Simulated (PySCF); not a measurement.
# C2H10O2Si2: what the fields show

Input file:

```
{"job": {"kind": "nmr", "xc": "PBE0", "basis": "pcSseg-1"}, "charge": 0, "multiplicity": 1}
C     -3.042082    -0.077588     0.023294
O     -1.702499    -0.435165     0.186350
Si    -0.387768     0.319977    -0.419077
O     -0.382189     1.919661    -0.070640
Si     1.240233    -0.942319     0.583773
C      2.943015    -0.157826     0.263081
H     -3.396567    -0.376103    -0.966230
H     -3.628139    -0.593030     0.785539
H     -3.177849     1.001622     0.129564
H     -0.468772     0.474667    -1.873108
H     -0.317973     2.253095     0.820183
H      1.291873    -2.320619     0.070915
H      1.127298    -1.074932     2.051856
H      3.739204    -0.744015     0.710471
H      3.148693    -0.084871    -0.800925
H      3.005922     0.846392     0.673171
```

Command:

```sh
OMP_NUM_THREADS=1 python probes_run.py task.json out
```

Geometry: GFN2-xTB.

Computed with PySCF, PBE0/pcSseg-1, SCF density, gas phase, non-relativistic.

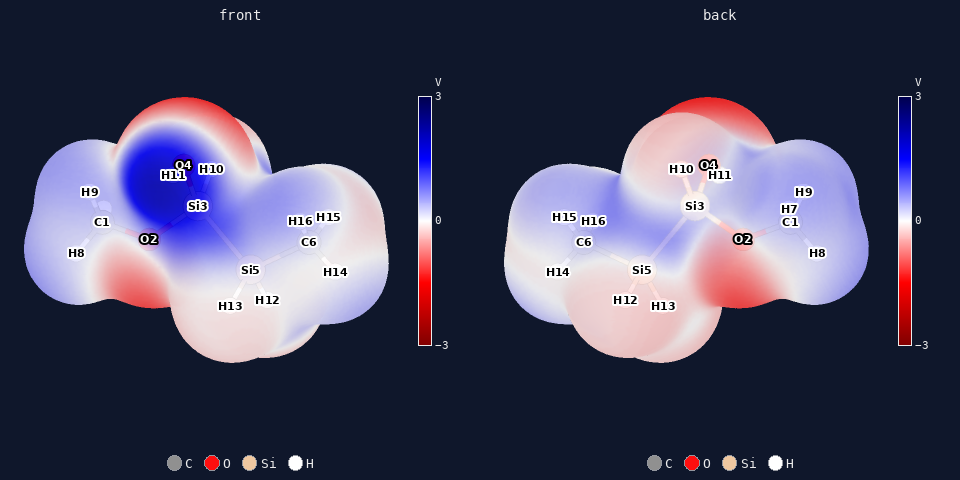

Figure 1. The molecular electrostatic potential painted on the density surface at 0.001 e/bohr³, seen from the front and from behind; the colour scale runs from red (negative) to blue (positive).

Which sites attract a positive test charge, and which a negative one?

A positive charge is drawn to the negative regions and a negative charge to the positive ones. The most negative region (about −1.2 V, or −28 kcal/mol for a unit charge) lies over O4, the most positive (about +2.0 V, or +46 kcal/mol for a unit charge) over H11. O4 is a likely acceptor of a hydrogen bond.

What dipole moment does the calculation give?

Its dipole moment is 1.27 D.

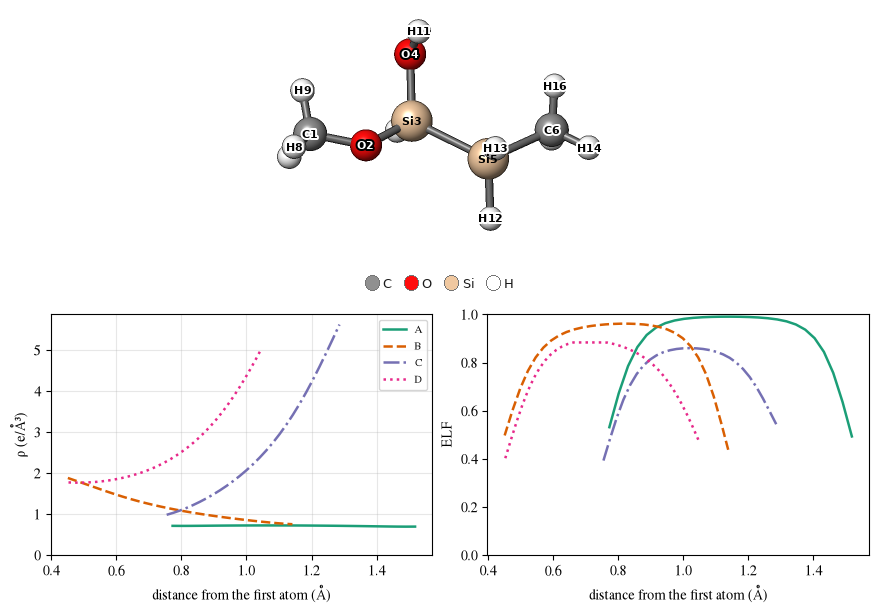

Figure 2. Total electron density and ELF along straight lines between neighbouring atoms. The curves leave out the atomic cores. The structure is drawn too.

Which curve belongs to which contact (C–O, C–Si, Si–O and Si–Si)? The first atom named is at distance zero.

Curve A: Si–Si (2.29 Å): the density is about 0.72 e/Å³ at the midpoint; the ELF peaks at about 1 between the atoms; a covalent bond. Curve B: C–Si (1.90 Å): ρ at the midpoint is about 0.9 e/Å³; the ELF peaks at about 0.95 between the atoms: a shared electron pair. Curve C: Si–O (1.63 Å): ρ at the midpoint is about 1.2 e/Å³; the ELF peaks at about 0.85 between the atoms; a polar covalent bond. Curve D: C–O (1.40 Å): ρ is about 2.1 e/Å³ halfway, with its minimum of 1.8 e/Å³ about 0.5 Å from C; the ELF peaks at about 0.90 between the atoms (a polar covalent bond).

The PBE0/pcSseg-1 NMR shielding run behind this (16 atoms in its input) took 47 s of wall time on one thread of Arm Neoverse N1, with a peak memory of 0.85 GiB. The host was shared with other jobs.
